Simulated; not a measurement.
## CCl2F2: geometry relaxation (part 1 of 2)

The run: geometry relaxation of CCl2F2 (I4₁/amd, 10 atoms in the cell). Method and program: DFT, r2SCAN+rVV10, plane waves, PAW, no spin polarisation.

The structure was built on a prototype by a generator; it need not be a known phase. The geometry comes from this level: PBEsol. Figures and captions count atoms from 1; the log counts them from 0 in places.

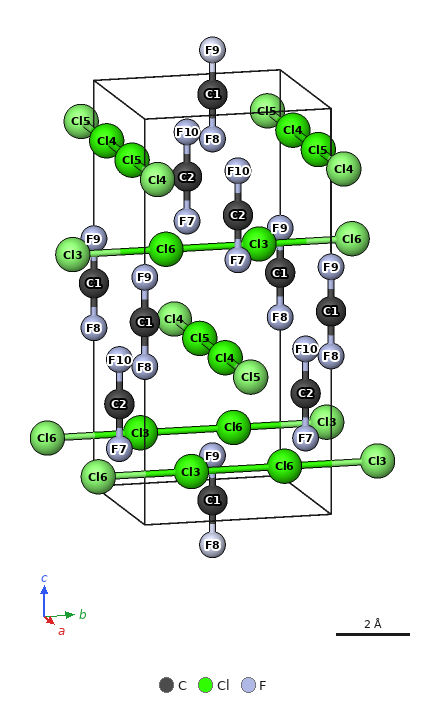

Fig. 1: The structure as given in the input (ball-and-stick view of the cell 2 times as large as that of the calculation, set on its symmetry axes, seen slightly off an axis; neighbours outside the cell are drawn fainter; atoms are numbered from 1 in the order of the input). An atom can appear more than once, as a periodic image. Near neighbours in the periodic cell (some may lie outside the picture): C has 2 F at 1.25 Å; Cl has 2 Cl at 2.65 Å; F has 1 C at 1.25 Å.

## Input
```yaml
crystal:
  lattice:
    - [-2.6534660663, 2.6534660663, 5.7022545123]
    - [2.6534660663, -2.6534660663, 5.7022545123]
    - [2.6534660663, 2.6534660663, -5.7022545123]
  atoms:
    - { symbol: C, position: [0.5, 0.5, 0.0] }
    - { symbol: C, position: [0.25, 0.75, 0.5] }
    - { symbol: Cl, position: [0.375, 0.125, 0.25] }
    - { symbol: Cl, position: [0.875, 0.125, 0.25] }
    - { symbol: Cl, position: [0.875, 0.625, 0.75] }
    - { symbol: Cl, position: [0.875, 0.125, 0.75] }
    - { symbol: F, position: [0.140212324, 0.640212324, 0.5] }
    - { symbol: F, position: [0.390212324, 0.390212324, 0.0] }
    - { symbol: F, position: [0.609787676, 0.609787676, 0.0] }
    - { symbol: F, position: [0.359787676, 0.859787676, 0.5] }
kpoints:
  mp_grid: { grid: [6, 6, 6] }
hamiltonian:
  xc: r2scan
  dispersion: rvv10
scf:
  occupations: { method: fermi_dirac, width: 0.03 }
relax:
  f_tol: 0.01
  cell: {}
  max_steps: 120
output:
  write_density: true
  write_potential: true
  elf: true
  volumetric_format: npy
```

Run as:
```bash
dft run input.yaml --threads 4 --pin off --max-ram 4608MiB --backend cpu --events-out ev --progress --plain --runs-dir out
```

## Log
```
Engine: dft, aarch64-unknown-linux-gnu
Pseudopotentials: kind: paw
Pseudopotential: C, paw, valence charge 4, recommended cutoff 500 eV (meta_gga), C.paw
Pseudopotential: Cl, paw, valence charge 7, recommended cutoff 500 eV (meta_gga), Cl.paw
Pseudopotential: F, paw, valence charge 7, recommended cutoff 500 eV (meta_gga), F.paw
Functional definition: r2SCAN+rVV10
  parameter k0 = 0.174
  parameter k1 = 0.065
  parameter a1 = 4.9479
  exchange = r2scan_x(k0 = k0, k1 = k1, a1 = a1)
  correlation = r2scan_c + rvv10(11.95, 0.0093)
Crystal: 10 atoms, lattice volume = 160.596 Å³
Basis set: ecut = 500 eV, 4077 PW (Γ), exchange–correlation on 240×240×240 points (64 copies of the dense FFT grid, shifted against one another)
Bands: 42, of which v1, the nominal top of the filled ones, is band 32 counted from 1 (31 counted from 0)
Symmetry: 16 space group operations
Space group: I41/amd (ITA 141), of the structure as read, at distance tolerance 5.4e-5 Å
k-points: 30 of 216
Non-local potential: C, projectors of the file, l = 0: 2, l = 1: 2, l = 2: 1
Non-local potential: Cl, projectors of the file, l = 0: 2, l = 1: 2, l = 2: 2
Non-local potential: F, projectors of the file, l = 0: 2, l = 1: 2, l = 2: 1
PAW form: soft (Blöchl's): semilocal exchange-correlation on the pseudo side does not see the compensation charge
rVV10 density: all electrons in the spheres
PAW frozen core: C, regenerated for the run's functional (the file was generated under x = pbe(κ = 0.804, μ = 0.2195149727645171), c = pbe(β = 0.06672455060314922))
PAW frozen core: Cl, regenerated for the run's functional (the file was generated under x = pbe(κ = 0.804, μ = 0.2195149727645171), c = pbe(β = 0.06672455060314922))
PAW frozen core: F, regenerated for the run's functional (the file was generated under x = pbe(κ = 0.804, μ = 0.2195149727645171), c = pbe(β = 0.06672455060314922))
PAW one-centre angular grid: C, 302 points (default); XC on 239 of its mesh's 2573 points in the sphere
PAW one-centre angular grid: Cl, 302 points (default); XC on 160 Gauss nodes
PAW one-centre angular grid: F, 302 points (default); XC on 160 Gauss nodes
Initial density: superposition of atomic densities (neutral atoms: chi_scale 0, normalization atom), corrected by the library's trained network
Initial wavefunctions: pseudopotential atomic-orbital guess
Functional: x = r2scan, c = r2scan + rvv10(b = 11.95, C = 0.0093); τ floored in thin density (d = 2e-4 eV/Å³)
SCF iter   1: F=—  HF=-8053.955129 eV  |F-HF|=—  |Δ(HF+E_count)|=         —  Δρ=1.58e-2  dr2=3.92e-1  dr2_τ=4.98e-1  ethr=1.77e-3  ⟨swp⟩=8.7  Hψ=6150  notcnv=0  defer=1
preconditioner: auto → Kerker (q_TF=auto, 2.340 Å⁻¹)  [metal: Δε(μ)=0.004 eV  Ē_g=12.241 eV  σ=0.030 eV  W_gap=0.03  n_scr=32 (ndim 8)  ℏωp=21.9 eV  f_vac=0.001  D(μ)=14.09/eV (n_scr^D=178)]
SCF iter   2: F=—  HF=-8053.956180 eV  |F-HF|=—  |Δ(HF+E_count)|=   1.05e-3  Δρ=6.30e-3  dr2=5.93e-2  dr2_τ=8.24e-3  ethr=6.13e-4  ⟨swp⟩=2.1  Hψ=2443  notcnv=0  defer=21
SCF iter   3: F=—  HF=-8053.943003 eV  |F-HF|=—  |Δ(HF+E_count)|=   1.32e-2  Δρ=2.40e-3  dr2=8.31e-3  dr2_τ=6.03e-4  ethr=9.26e-5  ⟨swp⟩=4.1  Hψ=2347  notcnv=0  defer=21
SCF iter   4: F=—  HF=-8053.942384 eV  |F-HF|=—  |Δ(HF+E_count)|=   6.20e-4  Δρ=8.49e-4  dr2=1.32e-3  dr2_τ=6.02e-5  ethr=1.30e-5  ⟨swp⟩=2.0  Hψ=2168  notcnv=0  defer=21
SCF iter   5: F=—  HF=-8053.942575 eV  |F-HF|=—  |Δ(HF+E_count)|=   1.92e-4  Δρ=2.13e-4  dr2=1.17e-4  dr2_τ=7.09e-6  ethr=2.06e-6  ⟨swp⟩=2.1  Hψ=2145  notcnv=0  defer=21
SCF iter   6: F=—  HF=-8053.942609 eV  |F-HF|=—  |Δ(HF+E_count)|=   3.36e-5  Δρ=5.36e-5  dr2=6.05e-6  dr2_τ=2.50e-7  ethr=1.83e-7  ⟨swp⟩=3.0  Hψ=2281  notcnv=0  defer=21
SCF iter   7: F=—  HF=-8053.942663 eV  |F-HF|=—  |Δ(HF+E_count)|=   5.39e-5  Δρ=2.04e-5  dr2=7.87e-7  dr2_τ=5.61e-8  ethr=9.46e-9  ⟨swp⟩=2.9  Hψ=2260  notcnv=0  defer=21
SCF iter   8: F=-8053.942663 eV  HF=-8053.942663 eV  |F-HF|=6.14e-9  |Δ(HF+E_count)|=   9.76e-8  Δρ=5.05e-6  dr2=4.87e-8  dr2_τ=3.39e-9  ethr=1.56e-10  ⟨swp⟩=6.6  Hψ=8411  notcnv=0
SCF 1 converged in 8 iterations: F = -8053.942663 eV  dr2 = 4.87e-8
  greatest PAW one-centre occupation: 0.944 electrons in one spin orbital (limit 2), on the F atom at site 9 (counted from 0), in its partial waves of l = 0
relax step   1: F+E_penalty+E_count = -8053.94266299 eV  Δ(F+E_penalty+E_count) = +0.000e0 eV  max|allowed force component| = 2.235e-1 eV/Å  Δτ_max = 0.0000 Å  P = -0.418 GPa  Ω = 160.596 Å³  (8 SCF iters, dr2 threshold 1.00e-7 eV, accepted)
Crystal: 10 atoms, lattice volume = 158.737 Å³
Basis set: ecut = 500 eV, 4013 PW (Γ), exchange–correlation on 240×240×240 points (64 copies of the dense FFT grid, shifted against one another)
rVV10 density: all electrons in the spheres
Initial density: handed on by an earlier stage of this run
Initial wavefunctions: those handed on with the density
iter 1 solved again at ethr=1.38e-5 eV; its pass at ethr=3.10e-3 eV (dr2=8.84e-3 eV) is discarded
SCF iter   1: F=—  HF=-8053.962289 eV  |F-HF|=—  |Δ(HF+E_count)|=         —  Δρ=6.56e-3  dr2=9.34e-3  dr2_τ=8.89e-2  ethr=1.38e-5  ⟨swp⟩=3.0  Hψ=7217  notcnv=0
preconditioner: auto → Kerker (q_TF=auto, 2.345 Å⁻¹)  [metal: Δε(μ)=0.010 eV  Ē_g=12.188 eV  σ=0.030 eV  W_gap=0.09  n_scr=32 (ndim 8)  ℏωp=22.1 eV  f_vac=0.000  D(μ)=13.61/eV (n_scr^D=178)]
SCF iter   2: F=—  HF=-8053.947785 eV  |F-HF|=—  |Δ(HF+E_count)|=   1.45e-2  Δρ=3.37e-3  dr2=2.45e-3  dr2_τ=8.81e-4  ethr=1.38e-5  ⟨swp⟩=2.3  Hψ=2534  notcnv=0
SCF iter   3: F=—  HF=-8053.949795 eV  |F-HF|=—  |Δ(HF+E_count)|=   2.01e-3  Δρ=6.84e-4  dr2=4.29e-4  dr2_τ=8.35e-5  ethr=3.83e-6  ⟨swp⟩=2.0  Hψ=2186  notcnv=0
SCF iter   4: F=—  HF=-8053.949851 eV  |F-HF|=—  |Δ(HF+E_count)|=   5.60e-5  Δρ=1.91e-4  dr2=5.79e-5  dr2_τ=3.21e-6  ethr=6.70e-7  ⟨swp⟩=2.5  Hψ=1893  notcnv=0
SCF iter   5: F=—  HF=-8053.949855 eV  |F-HF|=—  |Δ(HF+E_count)|=   4.09e-6  Δρ=8.87e-5  dr2=1.27e-5  dr2_τ=1.78e-6  ethr=9.04e-8  ⟨swp⟩=2.0  Hψ=2098  notcnv=0
SCF iter   6: F=—  HF=-8053.949859 eV  |F-HF|=—  |Δ(HF+E_count)|=   3.46e-6  Δρ=3.31e-5  dr2=1.81e-6  dr2_τ=1.41e-7  ethr=1.98e-8  ⟨swp⟩=2.9  Hψ=2204  notcnv=0
SCF iter   7: F=-8053.949860 eV  HF=-8053.949860 eV  |F-HF|=8.89e-9  |Δ(HF+E_count)|=   6.72e-7  Δρ=6.22e-6  dr2=1.01e-7  dr2_τ=9.52e-9  ethr=1.56e-9  ⟨swp⟩=8.4  Hψ=8263  notcnv=0
SCF 2 converged in 7 iterations: F = -8053.949860 eV  dr2 = 1.01e-7
relax step   2: F+E_penalty+E_count = -8053.94985961 eV  Δ(F+E_penalty+E_count) = -7.197e-3 eV  max|allowed force component| = 8.379e-2 eV/Å  Δτ_max = 0.0191 Å  P = -0.093 GPa  Ω = 158.737 Å³  energy of the carried Pulay correction = +9.046e-4 eV  (7 SCF iters, dr2 threshold 1.00e-6 eV, accepted)
Crystal: 10 atoms, lattice volume = 159.280 Å³
rVV10 density: all electrons in the spheres
iter 1 solved again at ethr=1.34e-6 eV; its pass at ethr=3.10e-3 eV (dr2=8.60e-4 eV) is discarded
SCF iter   1: F=—  HF=-8053.943255 eV  |F-HF|=—  |Δ(HF+E_count)|=         —  Δρ=1.94e-3  dr2=7.61e-4  dr2_τ=8.47e-3  ethr=1.34e-6  ⟨swp⟩=2.1  Hψ=6021  notcnv=0
preconditioner: auto → Kerker (q_TF=auto, 2.344 Å⁻¹)  [metal: Δε(μ)=0.008 eV  Ē_g=12.184 eV  σ=0.030 eV  W_gap=0.06  n_scr=32 (ndim 8)  ℏωp=22.0 eV  f_vac=0.000  D(μ)=13.66/eV (n_scr^D=178)]
SCF iter   2: F=—  HF=-8053.949899 eV  |F-HF|=—  |Δ(HF+E_count)|=   6.64e-3  Δρ=1.02e-3  dr2=2.05e-4  dr2_τ=7.61e-5  ethr=1.19e-6  ⟨swp⟩=2.0  Hψ=2520  notcnv=0
SCF iter   3: F=—  HF=-8053.950144 eV  |F-HF|=—  |Δ(HF+E_count)|=   2.45e-4  Δρ=2.56e-4  dr2=4.08e-5  dr2_τ=8.07e-6  ethr=3.20e-7  ⟨swp⟩=2.5  Hψ=1889  notcnv=0
SCF iter   4: F=—  HF=-8053.950146 eV  |F-HF|=—  |Δ(HF+E_count)|=   2.35e-6  Δρ=6.04e-5  dr2=4.38e-6  dr2_τ=1.60e-7  ethr=6.38e-8  ⟨swp⟩=2.4  Hψ=1831  notcnv=0
SCF iter   5: F=—  HF=-8053.950146 eV  |F-HF|=—  |Δ(HF+E_count)|=   2.88e-8  Δρ=3.23e-5  dr2=5.87e-7  dr2_τ=1.69e-7  ethr=6.85e-9  ⟨swp⟩=2.1  Hψ=2145  notcnv=0
SCF iter   6: F=-8053.950147 eV  HF=-8053.950147 eV  |F-HF|=4.14e-8  |Δ(HF+E_count)|=   5.44e-7  Δρ=1.45e-5  dr2=1.38e-7  dr2_τ=1.90e-8  ethr=6.86e-10  ⟨swp⟩=8.0  Hψ=7570  notcnv=0
SCF 3 converged in 6 iterations: F = -8053.950147 eV  dr2 = 1.38e-7
relax step   3: F+E_penalty+E_count = -8053.95014668 eV  Δ(F+E_penalty+E_count) = -2.871e-4 eV  max|allowed force component| = 1.795e-2 eV/Å  Δτ_max = 0.0060 Å  P = -0.042 GPa  Ω = 159.280 Å³  energy of the carried Pulay correction = +6.391e-4 eV  (6 SCF iters, dr2 threshold 4.39e-7 eV, accepted)
Crystal: 10 atoms, lattice volume = 159.209 Å³
rVV10 density: all electrons in the spheres
iter 1 solved again at ethr=2.49e-8 eV; its pass at ethr=3.10e-3 eV (dr2=1.59e-5 eV) is discarded
SCF iter   1: F=—  HF=-8053.950184 eV  |F-HF|=—  |Δ(HF+E_count)|=         —  Δρ=9.60e-5  dr2=1.63e-5  dr2_τ=2.89e-5  ethr=2.49e-8  ⟨swp⟩=2.5  Hψ=5530  notcnv=0
preconditioner: auto → Kerker (q_TF=auto, 2.344 Å⁻¹)  [metal: Δε(μ)=0.007 eV  Ē_g=12.192 eV  σ=0.030 eV  W_gap=0.06  n_scr=32 (ndim 8)  ℏωp=22.0 eV  f_vac=0.000  D(μ)=13.66/eV (n_scr^D=178)]
SCF iter   2: F=—  HF=-8053.950197 eV  |F-HF|=—  |Δ(HF+E_count)|=   1.35e-5  Δρ=5.50e-5  dr2=5.27e-6  dr2_τ=2.61e-7  ethr=2.49e-8  ⟨swp⟩=2.1  Hψ=2232  notcnv=0
SCF iter   3: F=—  HF=-8053.950197 eV  |F-HF|=—  |Δ(HF+E_count)|=   5.80e-7  Δρ=1.84e-5  dr2=8.60e-7  dr2_τ=4.41e-8  ethr=8.24e-9  ⟨swp⟩=2.3  Hψ=2228  notcnv=0
SCF iter   4: F=—  HF=-8053.950197 eV  |F-HF|=—  |Δ(HF+E_count)|=   1.12e-7  Δρ=8.77e-6  dr2=1.69e-7  dr2_τ=1.19e-8  ethr=1.34e-9  ⟨swp⟩=3.0  Hψ=2254  notcnv=0
SCF iter   5: F=-8053.950197 eV  HF=-8053.950197 eV  |F-HF|=1.64e-9  |Δ(HF+E_count)|=   2.03e-9  Δρ=3.33e-6  dr2=2.02e-8  dr2_τ=2.69e-9  ethr=3.71e-11  ⟨swp⟩=5.8  Hψ=7772  notcnv=0
SCF 4 converged in 5 iterations: F = -8053.950197 eV  dr2 = 2.02e-8
relax step   4: F+E_penalty+E_count = -8053.95019663 eV  Δ(F+E_penalty+E_count) = -4.994e-5 eV  max|allowed force component| = 1.395e-3 eV/Å  Δτ_max = 0.0002 Å  P = +0.005 GPa  Ω = 159.209 Å³  energy of the carried Pulay correction = +6.739e-4 eV  (5 SCF iters, dr2 threshold 2.37e-8 eV, accepted)
rVV10 density: all electrons in the spheres
Initial wavefunctions: pseudopotential atomic-orbital guess (no wavefunctions were taken with the density)
iter 1 solved again at ethr=1.27e-7 eV; its pass at ethr=3.10e-3 eV (dr2=8.12e-5 eV) is discarded
SCF iter   1: F=—  HF=-8053.948887 eV  |F-HF|=—  |Δ(HF+E_count)|=         —  Δρ=6.43e-5  dr2=6.36e-7  dr2_τ=3.17e-6  ethr=1.27e-7  ⟨swp⟩=3.5  Hψ=9708  notcnv=0
preconditioner: auto → Kerker (q_TF=auto, 2.344 Å⁻¹)  [metal: Δε(μ)=0.007 eV  Ē_g=12.191 eV  σ=0.030 eV  W_gap=0.06  n_scr=32 (ndim 8)  ℏωp=22.0 eV  f_vac=0.000  D(μ)=13.66/eV (n_scr^D=178)]
SCF iter   2: F=—  HF=-8053.948943 eV  |F-HF|=—  |Δ(HF+E_count)|=   5.57e-5  Δρ=3.34e-5  dr2=1.86e-7  dr2_τ=3.53e-7  ethr=9.93e-10  ⟨swp⟩=2.3  Hψ=2114  notcnv=0
SCF iter   3: F=—  HF=-8053.948944 eV  |F-HF|=—  |Δ(HF+E_count)|=   7.35e-7  Δρ=4.72e-6  dr2=1.89e-8  dr2_τ=3.74e-9  ethr=2.90e-10  ⟨swp⟩=2.1  Hψ=2201  notcnv=0
SCF iter   4: F=—  HF=-8053.948944 eV  |F-HF|=—  |Δ(HF+E_count)|=   1.22e-9  Δρ=9.96e-7  dr2=2.12e-9  dr2_τ=1.03e-10  ethr=2.95e-11  ⟨swp⟩=2.0  Hψ=1800  notcnv=0
SCF iter   5: F=—  HF=-8053.948944 eV  |F-HF|=—  |Δ(HF+E_count)|=  3.65e-10  Δρ=3.96e-7  dr2=2.93e-10  dr2_τ=2.47e-11  ethr=3.32e-12  ⟨swp⟩=2.1  Hψ=1980  notcnv=0
SCF iter   6: F=-8053.948944 eV  HF=-8053.948944 eV  |F-HF|=4.18e-11  |Δ(HF+E_count)|=  2.09e-11  Δρ=1.33e-7  dr2=6.57e-11  dr2_τ=8.94e-12  ethr=1.00e-12  ⟨swp⟩=7.4  Hψ=6546  notcnv=0
SCF 5 converged in 6 iterations: F = -8053.948944 eV  dr2 = 6.57e-11
relax step   5: F+E_penalty+E_count = -8053.94894391 eV  Δ(F+E_penalty+E_count) = +1.253e-3 eV  max|allowed force component| = 1.216e-3 eV/Å  Δτ_max = 0.0000 Å  P = +0.008 GPa  Ω = 159.209 Å³  stress off target by 4.32e-2 GPa  SCF on the basis re-selected at this cell (its energy is not comparable with the rows above)  (6 SCF iters)
```

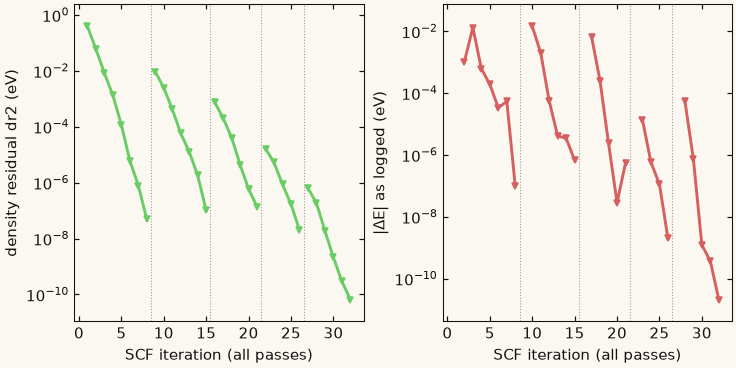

Fig. 2: Convergence of the self-consistent field: density residual dr2 and size of the energy change against the SCF iteration. The dotted lines part the SCF passes of the relaxation: geometry steps, rejected trials and re-solves on a re-selected basis. The 5 passes take 5 to 8 iterations each, 32 in all.

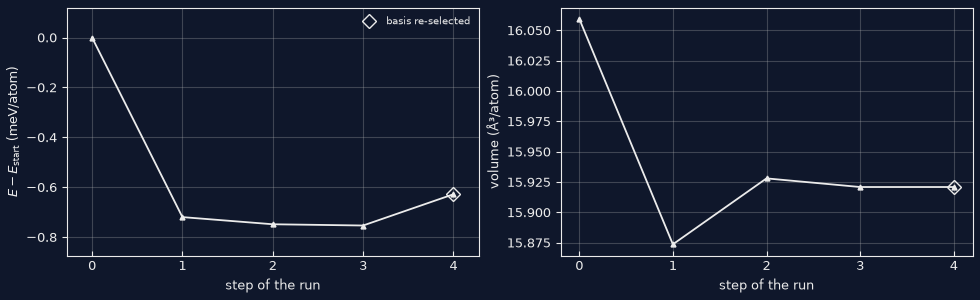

Fig. 3: Progress of the relaxation, step by step (the first geometry is step 0 here and step 1 in the log).

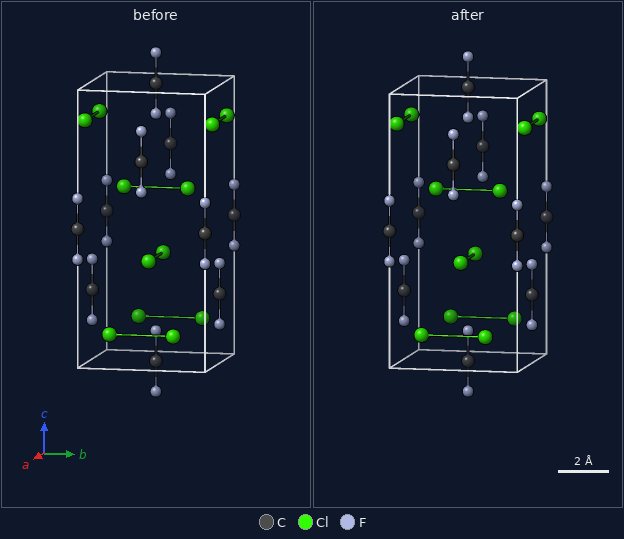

Fig. 4: Before (left) and after (right) the relaxation, at one scale (ball-and-stick view of the cell 2 times as large as that of the calculation, set on its symmetry axes, with bonded neighbours outside it, seen slightly off an axis). After 3 geometry steps the energy has fallen by 0.8 meV per atom. Largest force component: 0.22 eV/Å at the start, 0.0012 eV/Å at the end. The pressure goes from −0.42 to 0.01 GPa. The largest moves relative to the cell, 0.013 Å, are those of F7, F8, F9 and F10. Cl and C stay in place. The drawn cell changes as follows: a = b 5.307 → 5.321 Å (+0.3 %), c 11.405 → 11.247 Å (−1.4 %); the volume changes by −0.9 %. Among the contacts that change: Cl3–Cl6 2.653 → 2.660 Å, C1–F8 1.252 → 1.247 Å. The space group stays I4_1/amd (No. 141). A last SCF at the same geometry on a re-selected plane-wave basis shifts the energy by +0.1 meV per atom. (Atoms are counted from 1 in the order of the input.)

```
basis re-selected at this cell: Δ(F+E_penalty+E_count) = +1.253e-3 eV, ΔP = +0.003 GPa vs the last step (what re-selecting the basis moved, of the pressure what is left beyond the Pulay correction that the steps carried, after the strain that the cell walked since its last selection, with what the two solves' SCF thresholds leave and, on support functions, any second-order correction that the steps lacked; it is no measure of the basis error at this ecutwfc). This SCF's stress stands 4.32e-2 GPa from its target on what of the cell is left free (relax.cell.stress_tol is 5.00e-2 GPa) and its largest allowed force component is 1.22e-3 eV/Å (relax.f_tol is 1.00e-2 eV/Å): within both
SCF converged after 6 iterations
Free energy (F): -8053.948944 eV
Harris-Foulkes:  -8053.948944 eV  (|F-HF|=4.18e-11)
Internal energy: -8053.908767 eV  (E = F + TS)
E sigma→0 (E₀):  -8053.928855 eV
Entropy (-TS):   -0.040177 eV (-4.018 meV/atom)
Fermi energy:    3.783527 eV
--- Per-component energies (eV) ---
  E_band       = -474.457425
  E_kinetic    = 1628.157413
  E_local      = -3941.568490  (includes V_loc(G=0)·N_el)
  E_nonlocal   = 454.516630
  E_hartree    = 1343.542248
  E_xc         = -804.431556
  E_vxc        = -1107.241196  (∫ρ·V_xc dr)
  E_paw        = -3673.991824  (= ΣΔE_a)
  E_vpaw       = -264.809659  (= ΣTr[D̂ρ^β])
  E_aug_tail   = 0.002693  (compensation charges beyond the density's cutoff)
  E_vtau       = 69.400530  (kinetic-family band-sum trace: ∫τ·v_τ [+ j·A + Jᵃ·Aᵃ] dr)
  E_ewald      = -3059.415138
  E_core_change = -0.720741  (= ΣΔE_core)
  E_smearing   = -0.040177  (= −TS)
  E_closure    = -0.000000  (closes the sum)
  Σ components = -8053.948944   (vs F -8053.948944, Δ=0.00e0)
--- Forces (eV/Å), atoms counted from 1 ---
  atom   1  C      0.00000000    -0.00000000     0.00000000
  atom   2  C      0.00000000     0.00000000     0.00000000
  atom   3  Cl     0.00000000    -0.00000000    -0.00000000
  atom   4  Cl     0.00000000     0.00000000     0.00000000
  atom   5  Cl     0.00000000     0.00000000    -0.00000000
  atom   6  Cl     0.00000000     0.00000000    -0.00000000
  atom   7  F      0.00000000     0.00000000    -0.00121585
  atom   8  F      0.00000000     0.00000000    -0.00121585
  atom   9  F      0.00000000     0.00000000     0.00121585
  atom  10  F      0.00000000     0.00000000     0.00121585
  max |Σ_I F_I| component: 3.04e-18 eV/Å
```

The r2SCAN+rVV10 relaxation behind this (10 atoms in its input) took 84 s of wall time on 4 threads of Arm Neoverse V1, with a peak memory of 1.6 GiB. The host was shared with other jobs. The program was a development build.
